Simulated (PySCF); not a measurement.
```xyz
13
charge 0, multiplicity 1
F     2.8681   -0.4370   -0.7919
C     1.5105    0.0183   -0.6905
F     0.5377   -0.5076   -1.5351
O     1.0413   -0.3492    0.5459
C     0.1980    0.5767    1.1458
O    -0.7691    0.8888    0.3037
Ge   -1.7486   -0.0044   -0.9019
H     1.4800    1.1303   -0.8741
H    -0.3333    0.0495    2.0970
H     0.6278    1.5301    1.5930
H    -3.1701    0.5391   -0.3344
H    -1.2375    0.8092   -2.0335
H    -1.4536   -1.4105   -0.7719
```

Geometry: a frame of a GFN2-xTB molecular-dynamics simulation, not a minimum.

Describe the molecule in this file.

Formula C₂H₆F₂GeO₂. Its SMILES string is `FC(F)OC[O][GeH3]`. Among its groups: ether, C–F bond. Coordination, clear cases only: 2 C tetrahedral; 2 O bent.

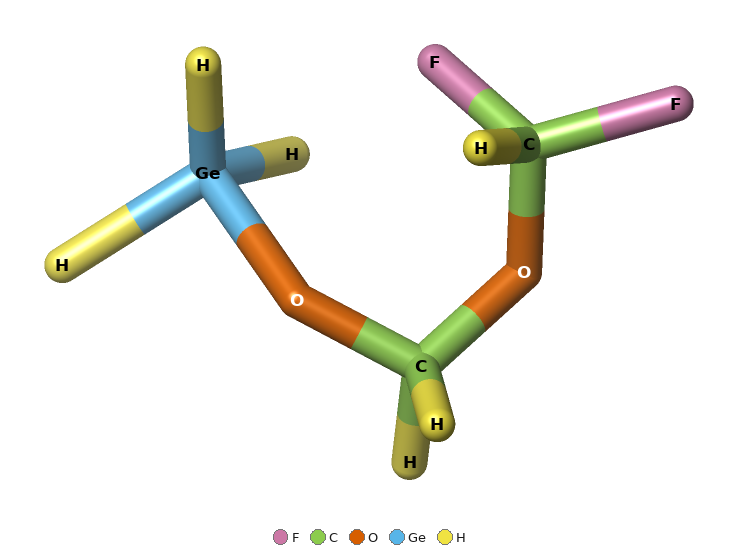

Run time: the PBE0/pcSseg-1 NMR shielding run behind this (13 atoms in its input) took 55 s of wall time on one thread (processor not recorded).
